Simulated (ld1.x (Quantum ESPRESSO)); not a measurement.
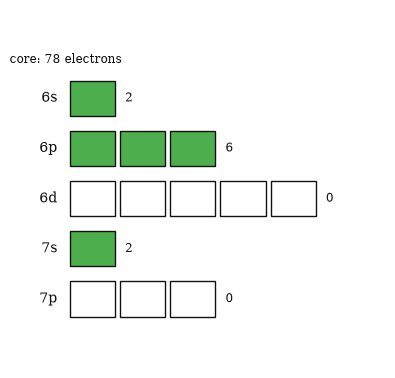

*The valence shells of the reference configuration: a box for each of the 2l + 1 orbitals, shaded by the share of the shell that is filled, with the electron count at the right.*

# Run report: Ra, pseudopotential generation

- system: radium (Ra, Z = 88), core [Xe] 4f14 5d10, reference valence 6s2 6p6 6d0 7s2 7p0, valence charge 10.
- method: PAW potential, LDA (PZ), non-relativistic, made with ld1.x (Quantum ESPRESSO) 7.5

### Input file
```
 &input
   title='Ra', zed=88., rel=0, dft='PZ', iswitch=3,
   config='[Rn] 6d0 7s2 7p0',
   nld=3, rlderiv=4.40, eminld=-4.0, emaxld=5.0, deld=0.02
 /
 &inputp
   pseudotype=3, lpaw=.true., tm=.true., lloc=-1, rcloc=3.10,
   nlcc=.true., new_core_ps=.true., rcore=3.20,
   which_augfun='PSQ', rmatch_augfun=2.25,
   file_pseudopw='Ra.UPF', file_wfcaegen='ae.wfc', file_wfcncgen='nc.wfc', file_beta='beta', file_chi='chi', file_wfcusgen='us.wfc'
 /
6
6S  1  0   2.00   0.00  2.95  3.40  0.0
7S  2  0   2.00   0.00  2.95  3.40  0.0
6P  2  1   6.00   0.00  3.50  4.05  0.0
7P  3  1   0.00   0.00  3.50  4.05  0.0
6D  3  2   0.00   0.00  2.75  3.30  0.0
6D  3  2   0.00   1.95  2.75  3.30  0.0
 &test
   configts(1)='6s2 6p6 6d0 7s2 7p0'
 /
```

Run as:
```bash
ld1.x < Ra.in > Ra.out
```

### The program's output
```
     Program LD1 v.7.5
     --------------------------- All-electron run ----------------------------

     Ra

     atomic number is 88.00
     dft =PZ   lsd =0 sic =0 latt =0  beta=0.20 tr2=1.0E-14
     Exchange-correlation= PZ
                           (   1   1   0   0   0   0   0)
     mesh =1287 r(mesh) =  99.25211 a.u. xmin = -7.00 dx = 0.01250
     1 Ry =  13.60569312 eV

     n l     nl                  e(Ry)          e(Ha)          e(eV)
     1 0     1S 1( 2.00)     -6725.4748     -3362.7374    -91504.7460
     2 0     2S 1( 2.00)     -1154.2035      -577.1017    -15703.7380
     2 1     2P 1( 6.00)     -1115.0275      -557.5138    -15170.7226
     3 0     3S 1( 2.00)      -285.2654      -142.6327     -3881.2331
     3 1     3P 1( 6.00)      -266.2471      -133.1235     -3622.4757
     4 0     4S 1( 2.00)       -69.0513       -34.5257      -939.4908
     4 1     4P 1( 6.00)       -60.4425       -30.2212      -822.3615
     3 2     3D 1(10.00)      -230.6136      -115.3068     -3137.6576
     5 0     5S 1( 2.00)       -14.2775        -7.1387      -194.2547
     5 1     5P 1( 6.00)       -11.0935        -5.5468      -150.9353
     4 2     4D 1(10.00)       -44.4163       -22.2081      -604.3144
     6 0     6S 1( 2.00)        -2.1021        -1.0511       -28.6010
     5 2     5D 1(10.00)        -5.6387        -2.8194       -76.7190
     4 3     4F 1(14.00)       -22.3622       -11.1811      -304.2526
     6 1     6P 1( 6.00)        -1.2691        -0.6345       -17.2665
     6 2     6D 1( 0.00)        -0.2010        -0.1005        -2.7348
     7 0     7S 1( 2.00)        -0.2278        -0.1139        -3.0997
     7 1     7P 1( 0.00)        -0.1004        -0.0502        -1.3654

     final scf error:  8.8E-15 reached in  50 iterations

     Etot =  -46177.326649 Ry,  -23088.663325 Ha, -628274.535631 eV

     Ekin =   46163.796992 Ry,   23081.898496 Ha,  628090.455268 eV
     Encl = -109640.977306 Ry,  -54820.488653 Ha,-1491741.490934 eV
     Eh   =   18091.140245 Ry,    9045.570123 Ha,  246142.502421 eV
     Exc  =    -791.286580 Ry,    -395.643290 Ha,  -10766.002386 eV

     normalization and overlap integrals

     s(1S/1S) =  1.000000  <r> =   0.0172  <r2> =    0.0004  r(max) =   0.0114
     s(2S/2S) =  1.000000  <r> =   0.0721  <r2> =    0.0061  r(max) =   0.0622
     s(2P/2P) =  1.000000  <r> =   0.0608  <r2> =    0.0045  r(max) =   0.0478
     s(3S/3S) =  1.000000  <r> =   0.1803  <r2> =    0.0370  r(max) =   0.1670
     s(3P/3P) =  1.000000  <r> =   0.1711  <r2> =    0.0338  r(max) =   0.1569
     s(4S/4S) =  1.000000  <r> =   0.3885  <r2> =    0.1697  r(max) =   0.3670
     s(4P/4P) =  1.000000  <r> =   0.3889  <r2> =    0.1713  r(max) =   0.3670
     s(3D/3D) =  1.000000  <r> =   0.1486  <r2> =    0.0257  r(max) =   0.1222
     s(5S/5S) =  1.000000  <r> =   0.8206  <r2> =    0.7520  r(max) =   0.7673
     s(5P/5P) =  1.000000  <r> =   0.8626  <r2> =    0.8348  r(max) =   0.7967
     s(4D/4D) =  1.000000  <r> =   0.3876  <r2> =    0.1727  r(max) =   0.3535
     s(6S/6S) =  1.000000  <r> =   1.8763  <r2> =    3.9356  r(max) =   1.7077
     s(5D/5D) =  1.000000  <r> =   0.9853  <r2> =    1.1038  r(max) =   0.8804
     s(4F/4F) =  1.000000  <r> =   0.3806  <r2> =    0.1702  r(max) =   0.3043
     s(6P/6P) =  1.000000  <r> =   2.1446  <r2> =    5.1832  r(max) =   1.8873
     s(6D/6D) =  1.000000  <r> =   3.5807  <r2> =   15.2336  r(max) =   2.7119
     s(7S/7S) =  1.000000  <r> =   5.1443  <r2> =   29.7643  r(max) =   4.4712
     s(7P/7P) =  1.000000  <r> =   6.6006  <r2> =   49.2474  r(max) =   5.6699

     ------------------------ End of All-electron run ------------------------

     --------------------- Generating PAW atomic setup --------------------

      Generating local potential from pseudized AE potential:
      Matching radius rcloc =   3.1000

      Local pseudo, rcloc= 3.073 Estimated cut-off energy=     2.64 Ry

      Computing core charge for nlcc:

       r > 3.23 : true rho core
      Core charge pseudized with two Bessel functions
      Integrated core pseudo-charge :   0.11
      Wfc-us  6S rcutus= 3.396  Estimated cut-off energy=     4.98 Ry
      Wfc-us  7S rcutus= 3.396  Estimated cut-off energy=    10.12 Ry
      Wfc-us  6P rcutus= 4.046  Estimated cut-off energy=     5.43 Ry
      Wfc-us  7P rcutus= 4.046  Estimated cut-off energy=    10.16 Ry
      Wfc-us  6D rcutus= 3.312  Estimated cut-off energy=    10.34 Ry
      Wfc-us  6D rcutus= 3.312  Estimated cut-off energy=    19.53 Ry

     Required augmentation: PSQ   radius:    2.250000

     Q pseudized with Bessel functions
     Expected ecutrho=      77.6036 due to l1=  2   l2=  2

 %%%%%%%%%%%%%%%%%%%%%%%%%%%%%%%%%%%%%%%%%%%%%%%%%%%%%%%%%%%%%%%%%%%%%%%%%%%%%%
     Error in routine new_paw_hamiltonian (1):
     negative rho
 %%%%%%%%%%%%%%%%%%%%%%%%%%%%%%%%%%%%%%%%%%%%%%%%%%%%%%%%%%%%%%%%%%%%%%%%%%%%%%

     stopping ...
```

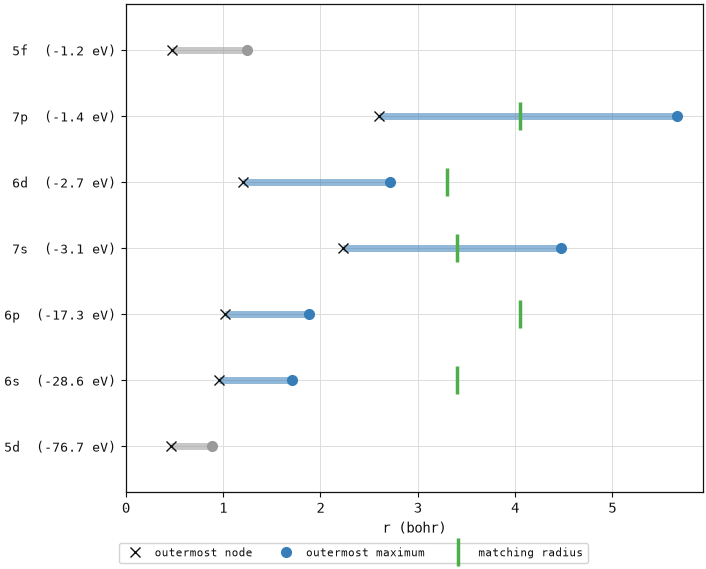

*Outer shells of the all-electron reference atom: each bar runs from the outermost node (or the nucleus) to the outermost maximum of u(r); the tick is the radius chosen for the pseudo-wave. Shells without a tick have no pseudo-wave of their own. Levels, nodes and maxima are from ld1.x, non-relativistic.*

- Radii against the shells: 6s: 3.40 bohr, outside the maximum; 6p: 4.05 bohr, outside the maximum; 7s: 3.40 bohr, between node and maximum; 6d: 3.30 bohr, outside the maximum; 7p: 4.05 bohr, between node and maximum.

### Outcome

| quantity | value |
| --- | --- |
| outcome | ended with an error |
| hardware | 1 CPU thread, shared host |

### Diagnosis

The generator stopped with the message “new_paw_hamiltonian: negative rho”. In words: the spherical valence density built from the smooth waves and the augmentation charge turned negative at some radius.

The run behind this lasted 0.18 s of wall time on one thread (processor not recorded).
